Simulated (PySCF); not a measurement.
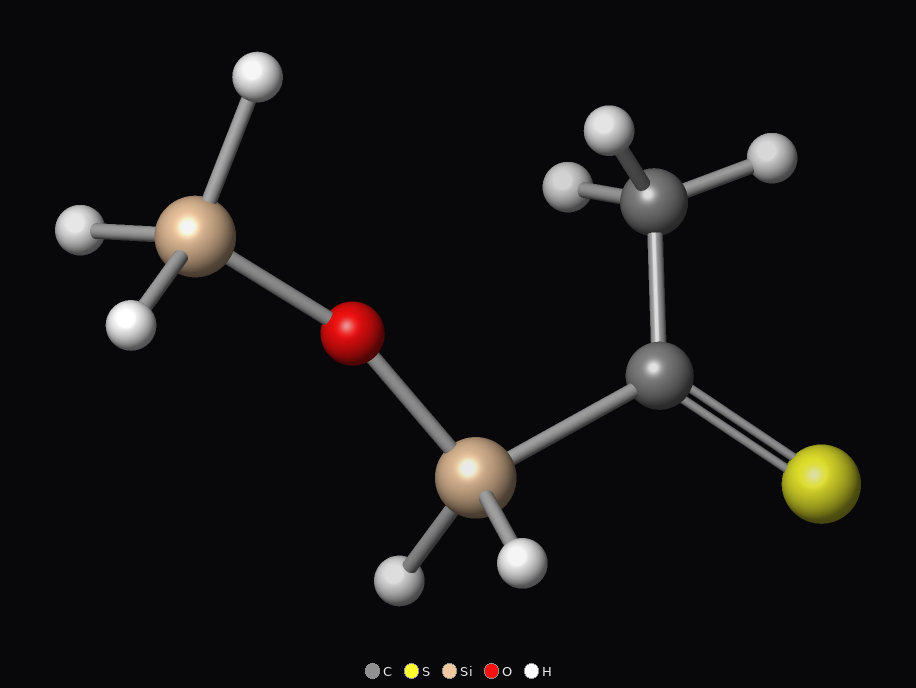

The geometry was computed by an optimisation with GFN2-xTB. No frequency run is at hand to confirm it as a minimum. Level of theory: CAM-B3LYP/def2-SVPD, gas phase (PySCF 2.14.0). Excitations: vertical, linear response.

What does the calculation give?

The species is C2H8OSSi2 (`CC(=S)[SiH2]O[SiH3]`).
- dipole moment: 2.78 D
- HOMO energy (Kohn–Sham orbital): −7.66 eV
- LUMO energy (Kohn–Sham orbital): −1.29 eV
- HOMO–LUMO gap: 6.38 eV
- mean static polarisability: 99.5 bohr³
- lowest vertical singlet excitation: 2.16 eV
- its oscillator strength: 0.000
- brightest of the 8 lowest singlets: 6.15 eV
- its oscillator strength: 0.11

The geometry is semi-empirical. Around Si such bond lengths and angles can be off by a tenth of an ångström or more and by several degrees, and values that hang on the shape move with them.

Timing: the TDDFT CAM-B3LYP/def2-SVPD run behind this (14 atoms in its input) took 73 s of wall time on one thread of Arm Neoverse N1, with a peak memory of 0.91 GiB. The host was shared with other jobs.
